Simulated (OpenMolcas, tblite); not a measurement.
**SiAsNH6 (SMILES N[AsH][SiH3]): the vertical ionisation energy, rung by rung**

The species is SiAsNH6 (9 atoms), meant as a singlet with charge 0. As SMILES, `N[AsH][SiH3]`. The coordinates come from a PBE0-D4/def2-TZVP relaxation. This is one conformer, not always the lowest.

Each level gives the vertical ionisation energy (to the doublet cation) (eV). The values are calculated.

```csv
level,kind,program,value (eV)
IPEA1-xTB,semi-empirical,tblite,13.19
HF/def2-SVP,Hartree–Fock,OpenMolcas,8.45
SVWN5/def2-SVP,LDA,OpenMolcas,9.01
BLYP/def2-SVP,GGA,OpenMolcas,8.70
r2SCAN/def2-SVP,meta-GGA,OpenMolcas,9.05
M06-2X/def2-SVP,hybrid meta-GGA,OpenMolcas,9.16
```

All-electron rows without a relativistic Hamiltonian named are non-relativistic. The values span 8.45 to 13.19 eV. The xTB values lack the empirical shift that such differences need.

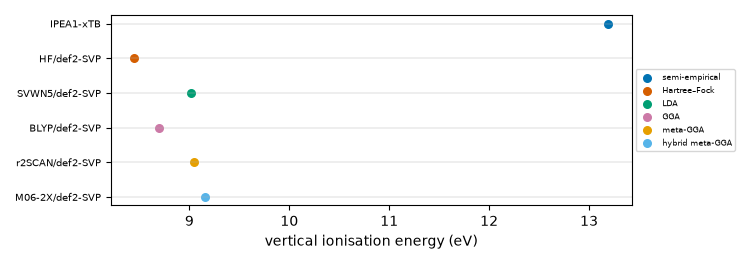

The values of the table, level by level.

Wall-clock times with 9 atoms in the input: OpenMolcas (10 runs), 12 s to 2.6 min each. They ran on one thread of various Intel Xeon processors. The times give a sense of scale. The hosts were shared with other jobs, which can slow a run.
